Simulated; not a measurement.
# Offsets and T(E) for GaAs/AlAs, part 2 of 4

Is the second crystal in GaAs/AlAs a barrier for electrons, for holes, or both? The lead is GaAs zinc blende(001) and the layer set into it AlAs zinc blende(001), on a common net of side 4.066 Å (+0.0 % and +0.4 % against typed lattice constants near PBE's). Layer spacings come from each crystal relaxed along the normal on that net, and the joins take bond lengths estimated from both crystals. The first steps treat the bulk crystals alone. A measured valence offset exists (0.57 eV, GaAs higher) and is compared at the end.

PBE DFT, plane waves, PAW files (the session's first sound run).

So far. Step 3 (The bulk crystal and its band edges, strain 0, crystal …): The searched edges give 0.154 eV, as on the mesh.

## 5. Band edges, strain 0.0035, crystal AlAs zinc blende(001)

The band edges of the next crystal.

input.yaml reads:

```yaml
crystal:
  lattice:
    - [4.066, 0.0, 0.0]
    - [0.0, 4.066, 0.0]
    - [0.0, 0.0, 5.7040769852]
  atoms:
    - { symbol: Al, position: [0.0, 0.0, 0.0] }
    - { symbol: As, position: [0.5, 0.0, 0.25] }
    - { symbol: Al, position: [0.5, 0.5, 0.5] }
    - { symbol: As, position: [0.0, 0.5, 0.75] }
kpoints:
  mp_grid: { grid: [6, 6, 4] }
  band_path: { path: [VBM, CBM], npoints: 24 }
scf:
  occupations: { method: fixed }
  max_iter: 120
hamiltonian:
  xc: pbe
output:
  eigenvalues: true
checkpoint:
  write: AlAs.run
  compress: false
  write_wavefunctions: false
```

Launch:

```console
> dft run input.yaml --threads 4 --pin off --max-ram 16384MiB --backend cpu --events-out ev --progress --plain --runs-dir out
```

Numbers of over 12 decimals in the logs are rounded to 6 here.

The program printed:

```text
[...]
Crystal: 4 atoms, lattice volume = 94.302 Å³
Basis set: ecut = 420 eV, 1875 PW (Γ)
Bands: 22, of which v1, the nominal top of the filled ones, is band 18 counted from 1 (17 counted from 0)
Symmetry: 16 space group operations
[...]
k-points: 30 of 144 (time reversal used)
[...]
SCF iter   1: F=—  HF=-10789.225045 eV  |F-HF|=—  |Δ(HF+E_count)|=         —  Δρ=1.75e-3  dr2=5.50e-3  ethr=1.77e-3  ⟨swp⟩=5.0  Hψ=2686  notcnv=0  defer=54
[...]
SCF iter   7: F=-10789.223219 eV  HF=-10789.223219 eV  |F-HF|=5.81e-9  |Δ(HF+E_count)|=   1.07e-7  Δρ=1.39e-6  dr2=1.86e-9  ethr=2.78e-10  ⟨swp⟩=5.6  Hψ=2440  notcnv=0
SCF 1 converged in 7 iterations: F = -10789.223219 eV  dr2 = 1.86e-9
[...]
SCF converged after 7 iterations
Free energy (F): -10789.223219 eV
[...]
Internal energy: -10789.223219 eV  (E = F + TS)
E sigma→0 (E₀):  -10789.223219 eV
Fermi energy:    5.974708 eV
[...]
--- Band table (eV; the first three rows and the last of 30) ---
  k-point 0: bands = [... 14 lower, 3.8342, 5.9369, 5.9369, 5.9747, 7.4335, 7.6980, 8.1985, 10.1758]
  k-point 1: bands = [... 14 lower, 4.0452, 4.5674, 5.4583, 5.4583, 7.7332, 8.6047, 9.1426, 9.5471]
  k-point 2: bands = [... 14 lower, 4.6422, 4.6422, 4.6422, 4.6422, 8.5077, 8.5077, 9.6329, 9.6329]
  k-point 29: bands = [... 14 lower, 2.9245, 2.9245, 3.2626, 3.2626, 10.3133, 10.3133, 11.4530, 11.4530]
```

It took 6.7 s on 4 threads of Arm Neoverse V1, shared host; peak memory 0.34 GiB.

This step gave:

| Quantity | Value |
| --- | --- |
| gap on the k-mesh | 1.459 eV |
| gap on path | 1.459 eV, by band count; negative where bands overlap |

Levels at VBM (eV): -5.28, -2.14, -2.14, -0.04, -0.04, 0.00, 1.46, 1.72, 2.22, 4.20.

The searched edges give 1.46 eV, as on the mesh.

## 6. Transmission through the layer, stack GaAs 12 / AlAs 2, barrier thickness 2.86 Å

This step: PBE DFT, plane waves, PAW files; ballistic transmission by layer matching, the first crystal as both leads.

System of this step: GaAs (12) / AlAs (2). The cell holds 14 atoms: 6 Ga, 7 As and 1 Al. Its edges and angles: a = 4.066 Å, b = 4.066 Å, c = 20.253 Å, α = 84.2°, β = 84.2°, γ = 90.0°. Regions: 0: GaAs, 12 atoms (6 Ga and 6 As); 1: AlAs, 2 atoms (1 Al and 1 As). The structure's axis is c.

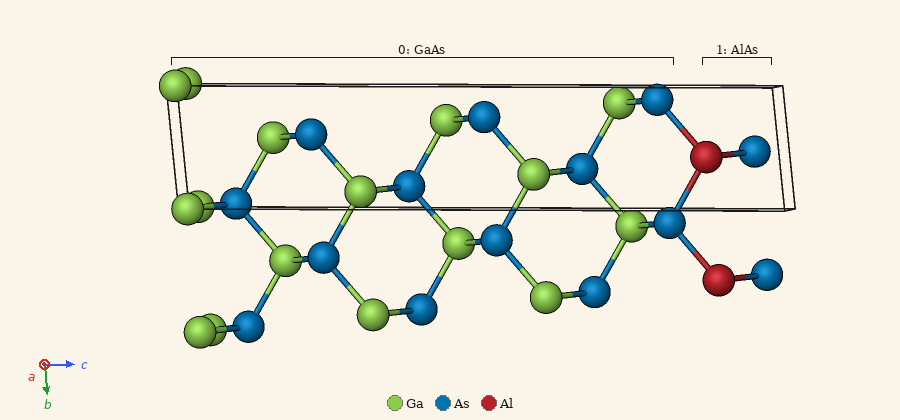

The cell of this step (gallium green, arsenic blue, aluminium red). Bonds to atoms that aren't drawn are left out. 1×2×1 cells are drawn. Some periodic images of atoms are drawn too.

The layer is set into the first crystal, whose middle serves as both leads. T(E) is solved over a window about the lead's gap, at the wavevectors (0, 0).

input.yaml reads:

```yaml
crystal:
  lattice:
    - [4.066, 0.0, 0.0]
    - [0.0, 4.066, 0.0]
    - [2.033, 2.033, 20.0479174856]
  atoms:
    - { symbol: Ga, position: [0.0, 0.0, 0.0] }
    - { symbol: As, position: [0.4642608168, -0.0357391832, 0.0714783663] }
    - { symbol: Ga, position: [0.4285216337, 0.4285216337, 0.1429567326] }
    - { symbol: As, position: [-0.1072175495, 0.3927824505, 0.2144350989] }
    - { symbol: Ga, position: [-0.1429567326, -0.1429567326, 0.2859134652] }
    - { symbol: As, position: [0.3213040842, -0.1786959158, 0.3573918315] }
    - { symbol: Ga, position: [0.2855649011, 0.2855649011, 0.4288701978] }
    - { symbol: As, position: [-0.2501742821, 0.2498257179, 0.5003485641] }
    - { symbol: Ga, position: [-0.2859134652, -0.2859134652, 0.5718269304] }
    - { symbol: As, position: [0.1783473516, -0.3216526484, 0.6433052967] }
    - { symbol: Ga, position: [0.1426081685, 0.1426081685, 0.714783663] }
    - { symbol: As, position: [-0.3931310147, 0.1068689853, 0.7862620293] }
    - { symbol: Al, position: [-0.4285660696, -0.4285660696, 0.8571321392] }
    - { symbol: As, position: [0.0358686592, -0.4641313408, 0.9282626817] }
kpoints:
  mp_grid: { grid: [6, 6, 1] }
scf:
  occupations: { method: fermi_dirac, width: 0.02585 }
  max_iter: 120
hamiltonian:
  xc: pbe
output:
  eigenvalues: true
  transmission:
    leads: [[5, 7]]
    kpoints: [[0.0, 0.0]]
    e_range: [-1.58, 2.12]
    de: 0.05
  write_potential: true
  write_density: true
  volumetric_format: npy
```

The program printed:

```text
Warning: crystal.symmetry: narrowed to the stabiliser of the k-point mesh — unitary ops 4 → 1; excluded 3 operations that carry a point of the 6×6×1 mesh (shift [0, 0, 0]) off the mesh (the run samples exactly the mesh kpoints.mp_grid names, as under crystal.symmetry.detect: false, and its converged state has the mesh's symmetry, not the crystal's; ε∞, the Born charges and the force constants of a linear response (`dielectric:` by the response, `phonons.method: dfpt`) are averaged over those of the crystal's operations that the state keeps within a tolerance, where `mesh_tensors`, `unaveraged_element` or `gamma_mean_max_change_ev_ang2` stands beside them; [rest of the remark cut]
[...]
Crystal: 14 atoms, lattice volume = 331.439 Å³
Basis set: ecut = 420 eV, 6519 PW (Γ)
Bands: 112, of which v1, the nominal top of the filled ones, is band 93 counted from 1 (92 counted from 0)
Symmetry: 1 space group operations
k-points: 20 of 36 (time reversal used)
[...]
SCF iter   1: F=—  HF=-57233.710940 eV  |F-HF|=—  |Δ(HF+E_count)|=         —  Δρ=1.75e-3  dr2=1.91e-2  ethr=1.77e-3  ⟨swp⟩=6.0  Hψ=7953  notcnv=0  defer=18
[...]
SCF iter   9: F=-57233.701740 eV  HF=-57233.701740 eV  |F-HF|=3.03e-9  |Δ(HF+E_count)|=   3.37e-9  Δρ=9.10e-7  dr2=2.87e-9  ethr=2.29e-11  ⟨swp⟩=3.1  Hψ=5501  notcnv=0
SCF 1 converged in 9 iterations: F = -57233.701740 eV  dr2 = 2.87e-9
[...]
transmission: 4 of 26 steps passed
transmission: 12 of 26 steps passed
transmission: 20 of 26 steps passed
transmission: 26 of 26 steps passed
SCF converged after 9 iterations
Free energy (F): -57233.701740 eV
[...]
Internal energy: -57233.701707 eV  (E = F + TS)
E sigma→0 (E₀):  -57233.701724 eV
Entropy (-TS):   -0.000033 eV (-0.002 meV/atom)
Fermi energy:    7.524672 eV
[...]
--- Band table (eV; the first three rows and the last of 20) ---
  k-point 0: bands = [... 89 lower, 6.6348, 7.3252, 7.3253, 7.3277, 7.6943, 8.7457, 8.8795, 9.1350, ... 15 higher]
  k-point 1: bands = [... 89 lower, 6.7003, 6.7406, 6.8440, 7.2162, 9.0002, 9.0562, 9.1704, 9.2375, ... 15 higher]
  k-point 2: bands = [... 89 lower, 6.4721, 6.5045, 6.6468, 6.8430, 8.5116, 8.8366, 9.1388, 9.5120, ... 15 higher]
  k-point 19: bands = [... 89 lower, 4.7388, 4.7448, 4.8811, 4.8838, 8.8695, 9.0274, 9.1715, 9.3165, ... 15 higher]
--- Transmission ---
  basis      : 145 plane waves across, 26 finite elements along
  points     : 1, as listed
  energies   : 75 from -1.580000 to 2.120000 eV about the Fermi level, 0.050000 eV apart; the leads are filled to 0.000000 eV, and channels, transmission and decay are at 0.020000 eV
  crystal 0  : Ga1As1, at the sites [5, 7], period 2.8660 Å, over 18.63 Å; its Hamiltonian steps by up to 0.9 meV
    offset         : up to 0.0000 Å between an atom of the period and one for which it stands
    channels       : 0.000000e0 a spin
    conductance    : none, the energies end too early or step too widely for 300 K: set another output.transmission.e_range or a lower de, or, where they end at an eighth of basis.ecutwfc, a higher one
    slowest decay  : 0.0041 /Å at (0.0000, 0.0000)
  junction   : crystal 0 to crystal 0, 7.20 to 24.38 Å
    transmission   : 0.000000e0 a spin
[...]
```

The job ended after 37 s (4 threads; peak memory 1.3 GiB).

This step gave:

```yaml
free_energy: -57233.7017 eV
fermi_energy: 7.525 eV
potential_step_in_the_lower_lead: 0.9 meV
slowest_decay_in_the_lead_at_its_filling_level: 0.0041 Å⁻¹
```

One spin. Transmission, mean over the listed wavevectors against energy, zero at the Fermi level:

```csv
energy (eV),"transmission, mean over the listed wavevectors"
-1.4800,2.83
-1.2300,2.82
-0.9800,2.80
-0.7300,2.76
-0.4800,2.66
-0.2300,2.20
0.0200,0
0.2700,0.911
0.5200,0.922
0.7700,0.926
0.8200,0.926
1.0200,0.921
1.2700,0.925
1.5200,1.83
1.7700,2.36
1.9200,2.39
2.0200,2.36
```

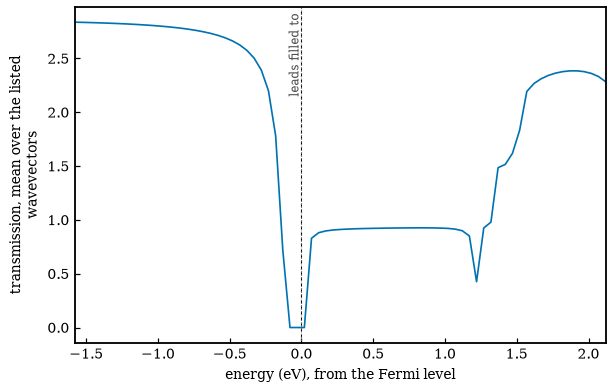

Transmission, mean over the listed wavevectors, plotted against energy.

Lower lead, k parallel (0, 0); values up to 1.5 1/Å, a degenerate pair printed once or twice; energies at which all values exceed this have no row. The Im kz of the slowest decaying states by energy, zero at the Fermi level:

```csv
energy (eV),decay 1 (Å⁻¹),decay 2 (Å⁻¹),decay 3 (Å⁻¹),decay 4 (Å⁻¹)
-1.480,0.810,-,-,-
-0.980,0.735,1.49,-,-
-0.480,0.652,1.46,-,-
0.020,0.0041,0.121,0.121,0.556
0.520,0.219,0.219,0.440,1.38
1.020,0.259,0.259,0.275,1.35
1.520,0.0155,0.272,0.272,1.31
2.020,0.264,0.264,1.27,-
```

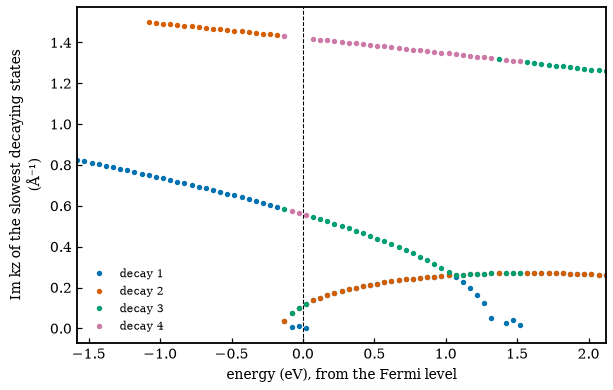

Im kz of the slowest decaying states, plotted against energy.

Lower lead, k parallel (0, 0). The Re kz of states that move upwards by energy, zero at the Fermi level:

```csv
energy (eV),channel 1 (Å⁻¹),channel 2 (Å⁻¹),channel 3 (Å⁻¹)
-1.380,-0.447,-0.447,-0.169
-1.180,-0.391,-0.391,-0.143
-0.980,-0.337,-0.337,-0.118
-0.780,-0.282,-0.282,-0.0921
-0.580,-0.224,-0.224,-0.0665
-0.380,-0.159,-0.159,-0.0407
-0.180,-0.0607,-0.0607,-0.0134
0.020,-,-,-
0.220,0.0328,-,-
0.420,0.0589,-,-
0.620,0.0848,-,-
0.820,0.111,-,-
1.020,0.137,-,-
1.220,0.164,-,-
1.420,-0.772,0.191,-
1.620,-1.02,-0.649,0.220
1.820,-0.933,-0.562,0.250
2.020,-0.865,-0.488,0.284
```

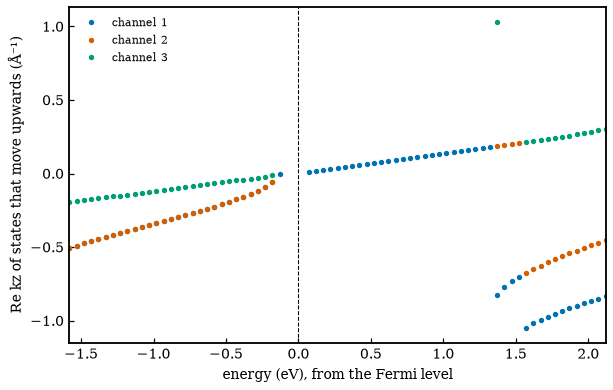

Re kz of states that move upwards, plotted against energy.

At the listed wavevectors the lead's channels close after -0.13 eV and open again at +0.07 eV (grid energies). At +0.27 eV, 0.2 eV over the upper of these grid energies, the mean transmission is 0.91, and at -0.33 eV it is 2.5. In the worse lead the potential repeats within 0.9 meV, which the program lets pass.

## 7. Transmission through the layer, stack GaAs 12 / AlAs 6, barrier thickness 8.57 Å

System of this step: GaAs (12) / AlAs (6). The cell holds 18 atoms: 6 Ga, 9 As and 3 Al. Cell: a = 4.066 Å, b = 4.066 Å, c = 25.912 Å, α = 85.5°, β = 85.5°, γ = 90.0°. Regions: 0: GaAs, 12 atoms (6 Ga and 6 As); 1: AlAs, 6 atoms (3 Al and 3 As). The structure's axis is c.

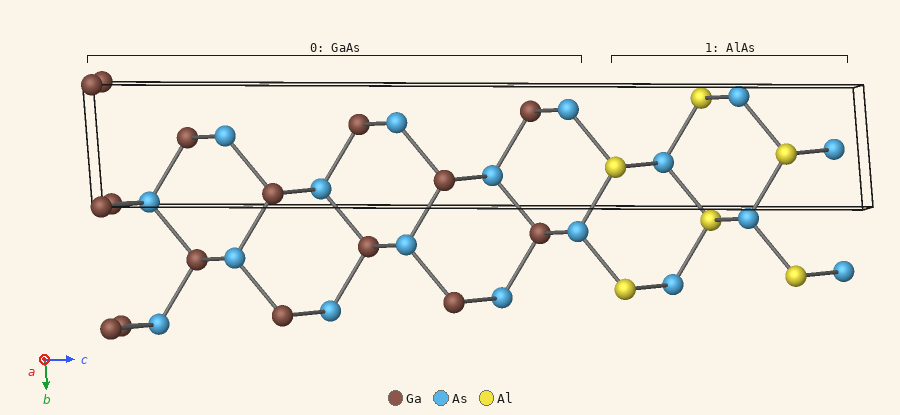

The cell of this step (gallium brown, arsenic blue, aluminium yellow). Bonds to atoms that aren't drawn are left out. 1×2×1 cells are drawn. Some periodic images of atoms are drawn too.

A thicker layer on the same net, with the same lead.

input.yaml reads:

```yaml
crystal:
  lattice:
    - [4.066, 0.0, 0.0]
    - [0.0, 4.066, 0.0]
    - [2.033, 2.033, 25.7519944708]
  atoms:
    - { symbol: Ga, position: [0.0, 0.0, 0.0] }
    - { symbol: As, position: [0.4721770601, -0.0278229399, 0.0556458798] }
    - { symbol: Ga, position: [0.4443541202, 0.4443541202, 0.1112917597] }
    - { symbol: As, position: [-0.0834688197, 0.4165311803, 0.1669376395] }
    - { symbol: Ga, position: [-0.1112917597, -0.1112917597, 0.2225835193] }
    - { symbol: As, position: [0.3608853004, -0.1391146996, 0.2782293991] }
    - { symbol: Ga, position: [0.3330623605, 0.3330623605, 0.333875279] }
    - { symbol: As, position: [-0.1947605794, 0.3052394206, 0.3895211588] }
    - { symbol: Ga, position: [-0.2225835193, -0.2225835193, 0.4451670386] }
    - { symbol: As, position: [0.2495935408, -0.2504064592, 0.5008129185] }
    - { symbol: Ga, position: [0.2217706009, 0.2217706009, 0.5564587983] }
    - { symbol: As, position: [-0.3060523391, 0.1939476609, 0.6121046781] }
    - { symbol: Al, position: [-0.3336385153, -0.3336385153, 0.6672770305] }
    - { symbol: As, position: [0.1386739352, -0.3613260648, 0.7226521297] }
    - { symbol: Al, position: [0.1109863856, 0.1109863856, 0.7780272288] }
    - { symbol: As, position: [-0.416701164, 0.083298836, 0.8334023279] }
    - { symbol: Al, position: [-0.4443887135, -0.4443887135, 0.888777427] }
    - { symbol: As, position: [0.0279237369, -0.4720762631, 0.9441525261] }
kpoints:
  mp_grid: { grid: [6, 6, 1] }
scf:
  occupations: { method: fermi_dirac, width: 0.02585 }
  max_iter: 120
hamiltonian:
  xc: pbe
output:
  eigenvalues: true
  transmission:
    leads: [[5, 7]]
    kpoints: [[0.0, 0.0]]
    e_range: [-1.58, 2.12]
    de: 0.05
  write_potential: true
  write_density: true
  volumetric_format: npy
  elf: true
```

The program printed:

```text
[...]
Crystal: 18 atoms, lattice volume = 425.741 Å³
Basis set: ecut = 420 eV, 8355 PW (Γ)
Bands: 134, of which v1, the nominal top of the filled ones, is band 111 counted from 1 (110 counted from 0)
Symmetry: 1 space group operations
k-points: 20 of 36 (time reversal used)
[...]
SCF iter   1: F=—  HF=-68022.943176 eV  |F-HF|=—  |Δ(HF+E_count)|=         —  Δρ=1.76e-3  dr2=3.50e-2  ethr=1.77e-3  ⟨swp⟩=5.9  Hψ=9816  notcnv=0  defer=41
[...]
SCF iter   9: F=-68022.930737 eV  HF=-68022.930737 eV  |F-HF|=3.42e-9  |Δ(HF+E_count)|=   1.77e-7  Δρ=1.14e-6  dr2=8.56e-9  ethr=4.50e-11  ⟨swp⟩=8.6  Hψ=9902  notcnv=0
SCF 1 converged in 9 iterations: F = -68022.930737 eV  dr2 = 8.56e-9
[...]
transmission: 4 of 33 steps passed
transmission: 12 of 33 steps passed
[...]
transmission: 33 of 33 steps passed
SCF converged after 9 iterations
Free energy (F): -68022.930737 eV
[...]
Internal energy: -68022.930737 eV  (E = F + TS)
E sigma→0 (E₀):  -68022.930737 eV
Entropy (-TS):   -0.000001 eV (-0.000 meV/atom)
Fermi energy:    7.371237 eV
[...]
--- Band table (eV; the first three rows and the last of 20) ---
  k-point 0: bands = [... 107 lower, 6.6077, 7.0370, 7.0580, 7.0582, 7.6603, 8.3568, 8.6762, 8.7467, ... 19 higher]
  k-point 1: bands = [... 107 lower, 6.6092, 6.6571, 6.7200, 6.9608, 8.7016, 8.7612, 8.8305, 8.9888, ... 19 higher]
  k-point 2: bands = [... 107 lower, 6.1469, 6.3085, 6.4574, 6.6138, 8.4629, 8.5377, 8.8709, 9.0119, ... 19 higher]
  k-point 19: bands = [... 107 lower, 4.5703, 4.5723, 4.6605, 4.6630, 8.5163, 8.6315, 8.8619, 8.9245, ... 19 higher]
--- Transmission ---
  basis      : 145 plane waves across, 33 finite elements along
  points     : 1, as listed
[...]
channels       : 1.000000e0 a spin
[...]
junction   : crystal 0 to crystal 0, 7.20 to 30.09 Å
    transmission   : 3.187656e-1 a spin
[...]
```

Run time: 59 s. Hardware: 4 threads; peak memory 1.8 GiB; 3.7 min of CPU time.

Numbers from this step:

```yaml
free_energy: -68022.9307 eV
fermi_energy: 7.371 eV
potential_step_in_the_lower_lead: 1.8 meV
```

One spin. The transmission, mean over the listed wavevectors by energy, zero at the Fermi level:

```csv
energy (eV),"transmission, mean over the listed wavevectors"
-1.4800,2.74
-1.2300,2.62
-0.9800,2.28
-0.7300,1.70
-0.4800,1.09
-0.2300,0.591
0.0200,0.319
0.2700,0.476
0.5200,0.506
0.7200,0.517
0.7700,0.515
1.0200,0.921
1.2700,0.976
1.3200,1.74
1.5200,1.81
1.7700,2.17
1.8700,2.21
2.0200,2.06
```

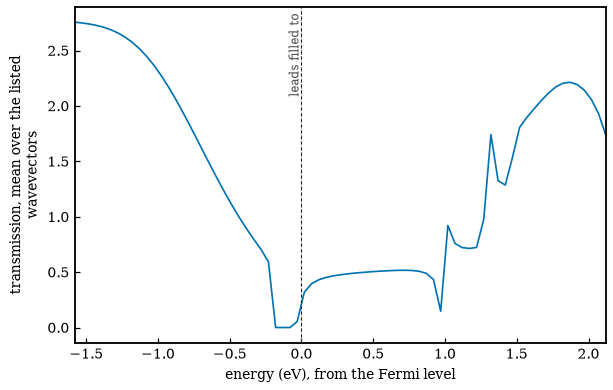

Transmission, mean over the listed wavevectors against energy.

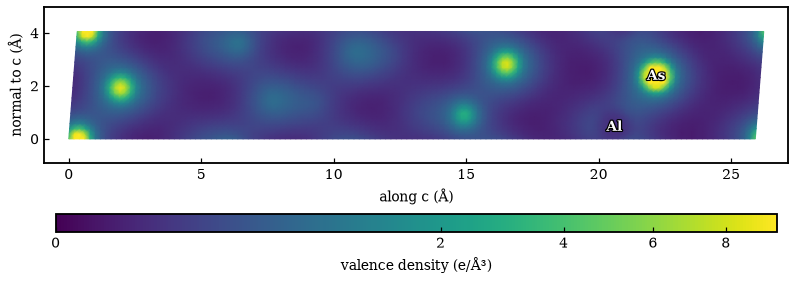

Valence density in the ca plane at fractional y = 0.083, with atoms of Al and As within 0.2 Å of it. It is the smooth field of the valence electrons, not physical close to the nuclei. The colour scale is stretched toward low values.

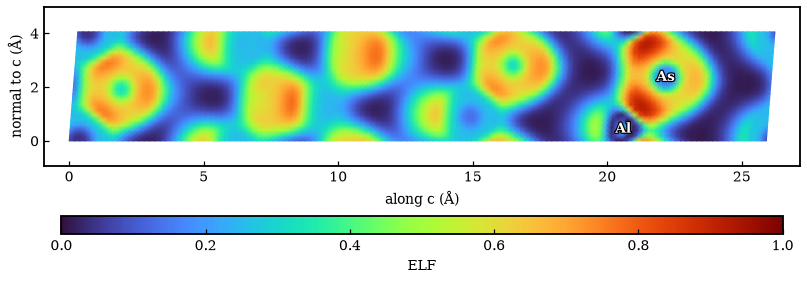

ELF in the ca plane at fractional y = 0.083, with atoms of Al and As within 0.2 Å of it. It is the smooth field of the valence electrons, not physical close to the nuclei.

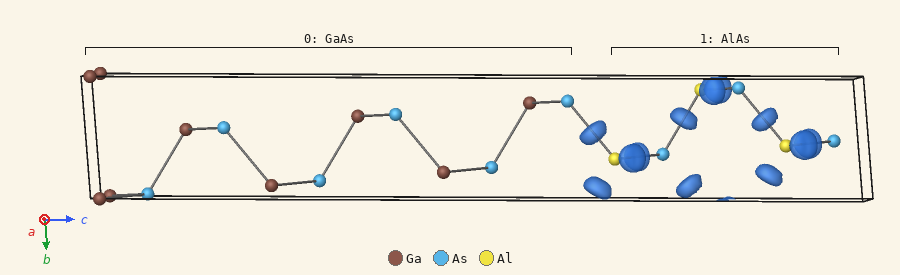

Surface of ELF = 0.85. Bonds to atoms that aren't drawn are left out.

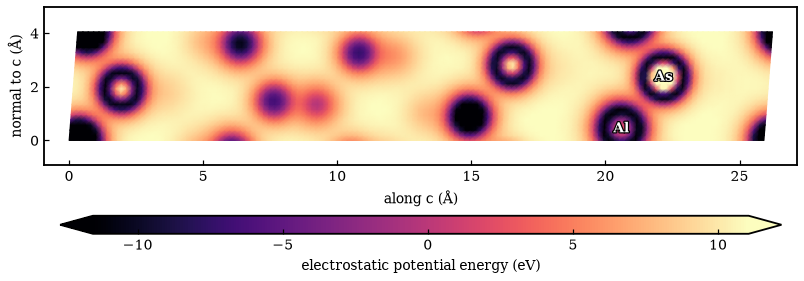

Electrostatic potential energy in the ca plane at fractional y = 0.083, with atoms of Al and As within 0.2 Å of it. With pseudopotentials it is smooth inside the atoms' cores, unlike the true potential.

At the listed wavevectors the lead's channels close after -0.23 eV and open again at -0.03 eV (grid energies). At +0.17 eV, 0.2 eV over the upper of these grid energies, the mean transmission is 0.45, and at -0.43 eV it is 0.99. In the worse lead the potential repeats within 1.8 meV, which the program lets pass.

(Part 2 of 4 ends here.)

[Logs are printed without paths, hosts, clocks, repeated set-up lines and the standing remarks that a program may print on its own settings, such as how far it seeks lower states.]

[Hosts, paths, dates, database ids (printed as entryN), source tags and the programs' standing remarks are cut or masked in the printed files.]
